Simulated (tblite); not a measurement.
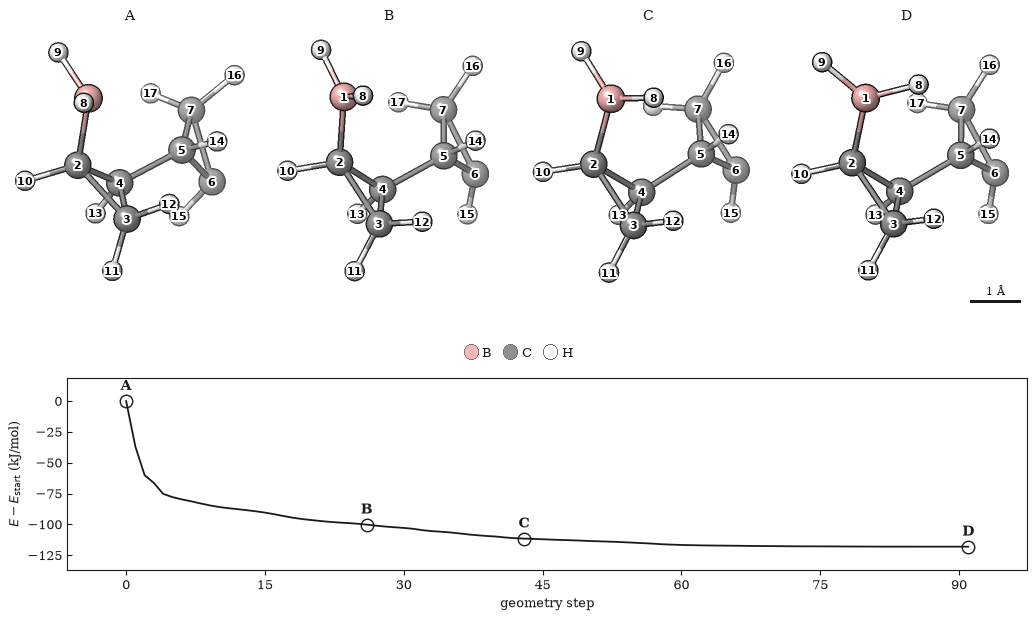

Frames of a relaxation of C6H10B (multiplicity 2), marked on the history of the run. A ball-and-stick model, seen from a free direction.

Theory: GFN2-xTB geometry optimisation, gas phase in tblite 0.8.0. 

Q: What happens along the run?

A: The energy falls by 118.0 kJ/mol in 91 geometry steps. The largest move after the best rigid fit is that of H8, 1.54 Å. Largest moves by element: H 1.54 Å, C 0.24 Å, B 0.10 Å. Some distances before and after: C5–C6 1.538 → 1.464 Å, B1–C2 1.594 → 1.535 Å, C2–C4 1.482 → 1.540 Å, C7–H16 1.138 → 1.081 Å. Among the angles between lasting bonds that change: C5–C6–H15 115.7° → 129.9°, C7–C6–H15 116.2° → 129.4°, C3–C4–C5 111.0° → 121.3°. The run took 0.51 s on 1 thread of Arm Neoverse V1, with other jobs on the host. From step 0 to 26: H15 moves most (0.61 Å), energy −100.1 kJ/mol. From step 26 to 43: H8 moves most (0.79 Å), energy −11.3 kJ/mol. From step 43 to 91: H9 moves most (0.67 Å), energy −6.54 kJ/mol.

```json
{"step": "0", "E − E(0), kJ/mol": "0.00"}
{"step": "1", "E − E(0), kJ/mol": "-36.92"}
{"step": "2", "E − E(0), kJ/mol": "-60.08"}
{"step": "3", "E − E(0), kJ/mol": "-66.40"}
{"step": "4", "E − E(0), kJ/mol": "-75.20"}
{"step": "5", "E − E(0), kJ/mol": "-77.81"}
{"step": "6", "E − E(0), kJ/mol": "-79.69"}
{"step": "7", "E − E(0), kJ/mol": "-81.19"}
{"step": "8", "E − E(0), kJ/mol": "-82.90"}
{"step": "9", "E − E(0), kJ/mol": "-84.50"}
{"step": "10", "E − E(0), kJ/mol": "-85.82"}
{"step": "14", "E − E(0), kJ/mol": "-89.33"}
{"step": "19", "E − E(0), kJ/mol": "-95.60"}
{"step": "23", "E − E(0), kJ/mol": "-98.45"}
{"step": "27", "E − E(0), kJ/mol": "-100.98"}
{"step": "31", "E − E(0), kJ/mol": "-103.51"}
{"step": "36", "E − E(0), kJ/mol": "-107.25"}
{"step": "40", "E − E(0), kJ/mol": "-109.82"}
{"step": "44", "E − E(0), kJ/mol": "-111.72"}
{"step": "48", "E − E(0), kJ/mol": "-112.80"}
{"step": "53", "E − E(0), kJ/mol": "-114.14"}
{"step": "57", "E − E(0), kJ/mol": "-115.60"}
{"step": "61", "E − E(0), kJ/mol": "-116.78"}
{"step": "65", "E − E(0), kJ/mol": "-117.20"}
{"step": "70", "E − E(0), kJ/mol": "-117.57"}
{"step": "74", "E − E(0), kJ/mol": "-117.75"}
{"step": "78", "E − E(0), kJ/mol": "-117.88"}
{"step": "82", "E − E(0), kJ/mol": "-117.97"}
{"step": "87", "E − E(0), kJ/mol": "-118.00"}
{"step": "91", "E − E(0), kJ/mol": "-118.01"}
```
